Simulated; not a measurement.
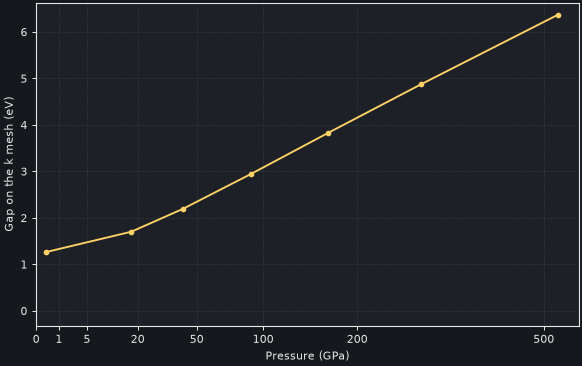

Smallest gap on the k mesh (the pressure axis goes as the square root).

System: rocksalt GaN, space group Fm-3m, 2 atoms in the primitive cell; at the first point, cubic a = 4.217 Å, relaxed at zero pressure beforehand. The cell is squeezed uniformly and kept in this structure, whether or not it stays the stable one. r2SCAN, all-electron LAPW, no spin polarisation, no spin-orbit coupling, 15×15×15 k mesh, Fermi-Dirac smearing of 0.1 eV.

> How does the gap change along the series?

The gap grows from 1.26 eV at 0.2 GPa to 6.37 eV at 529 GPa.

| pressure | gap (eV) | V/V0 |
| --- | --- | --- |
| 0.2 GPa | 1.26 | 1.00 |
| 18 GPa | 1.70 | 0.94 |
| 42 GPa | 2.19 | 0.88 |
| 89 GPa | 2.94 | 0.80 |
| 165 GPa | 3.82 | 0.72 |
| 287 GPa | 4.87 | 0.64 |
| 529 GPa | 6.37 | 0.55 |

LDA, GGA and most meta-GGA functionals understate gaps. The usual form of GaN is wurtzite. A mesh with an odd division misses points of the zone boundary, where band edges can lie.

Timing: 7 timed runs behind this (inputs of 2 atoms) took 22 to 28 s of wall time each (median 27 s), on one thread of Arm Neoverse V1. The hosts were shared with other jobs. The program was a development build.
